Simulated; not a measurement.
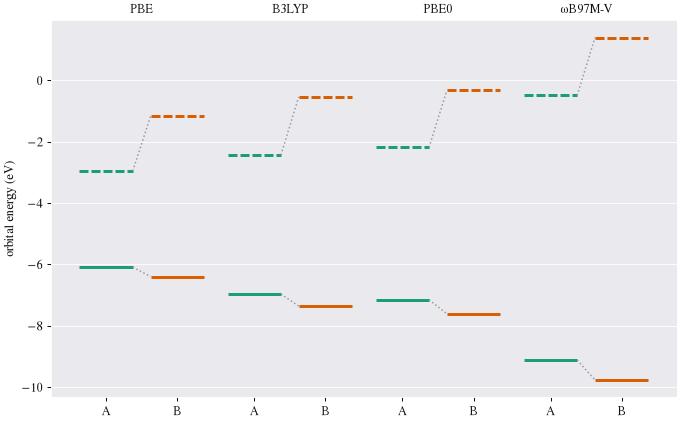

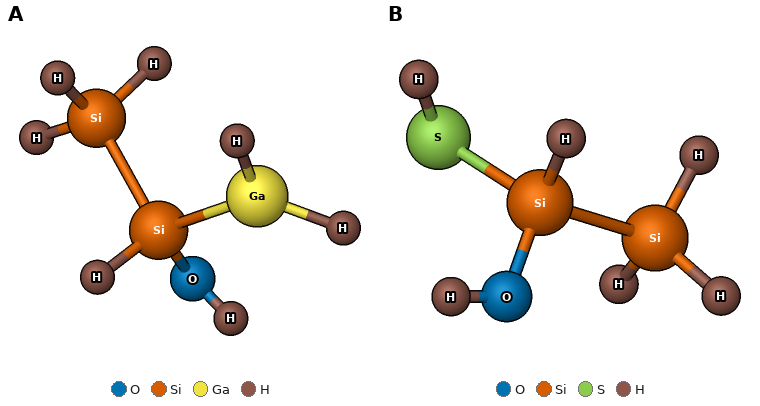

One change: A, GaSi₂H₇O (SMILES O[Si@H]([SiH3])[GaH2]), becomes B, Si₂H₆SO (SMILES O[Si@@H]([SiH3])S). GaH₂ on Si is replaced by SH. HOMO (solid) and LUMO (dashed) computed in def2-TZVPP at PBE0-D4/def2-TZVP geometries, both minima by their frequencies, gas phase. Empty levels above zero depend strongly on the basis.

Question: What does the change do to HOMO and LUMO?

Answer: PBE: the HOMO falls by 0.31 eV, the LUMO rises by 1.78 eV, and the separation goes from 3.14 to 5.23 eV. B3LYP: the HOMO falls by 0.39 eV, the LUMO rises by 1.89 eV, and the separation goes from 4.54 to 6.82 eV. PBE0: the HOMO falls by 0.46 eV, the LUMO rises by 1.86 eV, and the separation goes from 4.97 to 7.28 eV. ωB97M-V: the HOMO falls by 0.64 eV, the LUMO rises by 1.88 eV, and the separation goes from 8.63 to 11.16 eV.

Question: Do the functionals agree on the effect?

Answer: They agree on the direction for both levels; the HOMO shift lies between −0.64 and −0.31 eV and the LUMO shift between 1.78 and 1.89 eV, while the separations themselves differ by up to 5.9 eV between functionals.
